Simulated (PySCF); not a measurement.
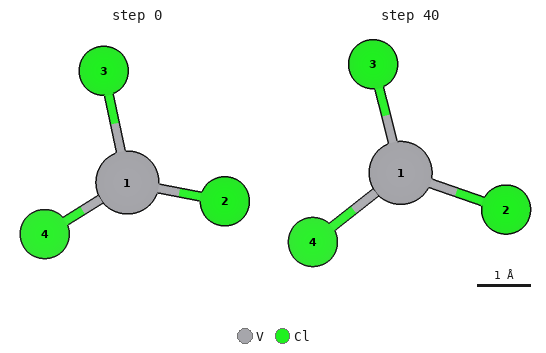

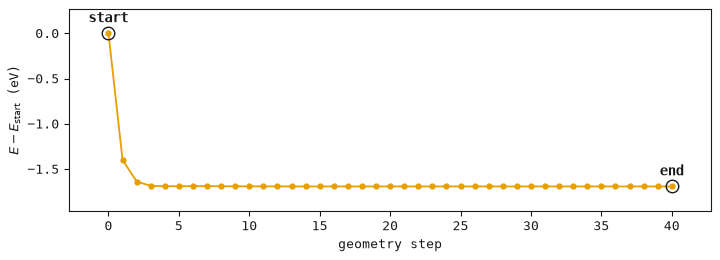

First and last geometry of a relaxation of VCl3 (multiplicity 3), with the history of the run. Style: ball-and-stick. Shown face on.

The start comes from GFN2-xTB. Its atoms were then displaced at random by about 0.03 Å.

Computed with PBE0-D3(BJ)/def2-SVP geometry optimisation, gas phase (PySCF). 

### Read the history and describe the run.

The relaxation stopped without meeting its thresholds, so the last structure isn't shown to be converged. Cl2 moves most after the best rigid fit: 0.22 Å. Largest moves by element: Cl 0.22 Å, V 0.18 Å. Among the contacts that change: V1–Cl4 1.884 → 2.155 Å, V1–Cl2 1.905 → 2.145 Å, V1–Cl3 2.192 → 2.153 Å. Among the angles between lasting bonds that change: Cl2–V1–Cl4 137.2° → 122.7°, Cl2–V1–Cl3 112.6° → 123.0°, Cl3–V1–Cl4 110.2° → 114.3°. Over 40 geometry steps the energy falls by 1.693 eV. The run took 2.4 min on 1 thread of AMD EPYC 9R45 96-Core Processor, with other jobs on the host.
